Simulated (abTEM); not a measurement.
# Simulated microscope pictures of Cu₃Au along [001]

Cu₃Au (space group Pm3̄m, No. 221), a = 3.797 Å. Multislice simulation (abTEM) with 300 keV electrons focused to a probe of 25 mrad half-angle, through 15 Å of crystal along [001], averaged over 2 snapshots of vibrating atoms. The potential is that of free atoms plus the change by bonding from a PBE density from GPAW (a 450 eV cutoff and 6 × 6 × 6 k-points). The annular bright-field detector collects from 12 to 25 mrad. Symbols in the lower left quarter mark the atom columns.

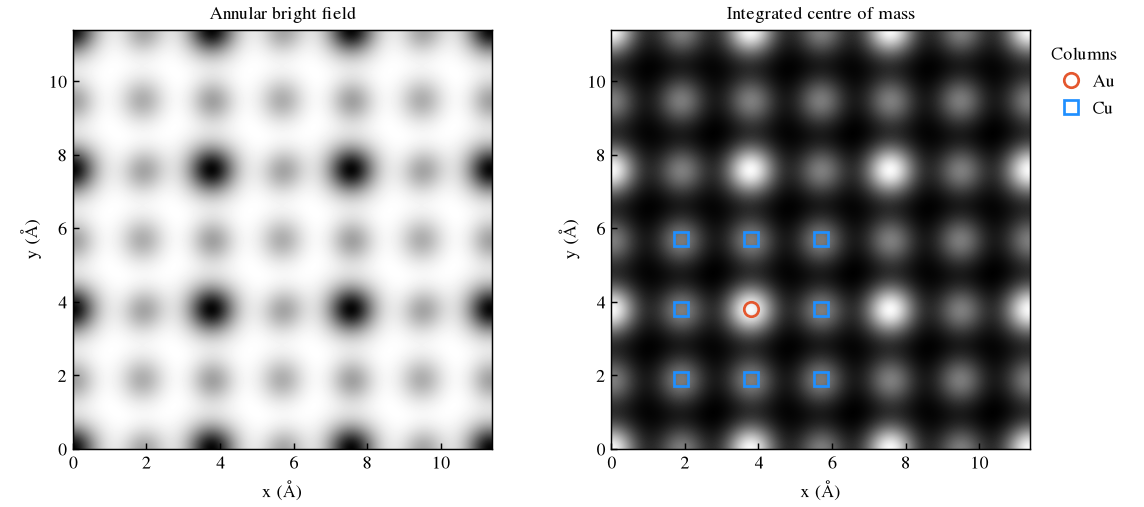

In the annular bright field atoms are dark: the Au column lies about 22 % under the open gap and Cu about 8 %. The integrated centre-of-mass signal is built from the deflection of the beam and is bright on the atoms; here the Au column is the brightest and Cu the faintest of the columns.

Measured cost: 69 s on 1 thread of Arm Neoverse N1, shared host (abTEM, STEM image, Cu3Au).
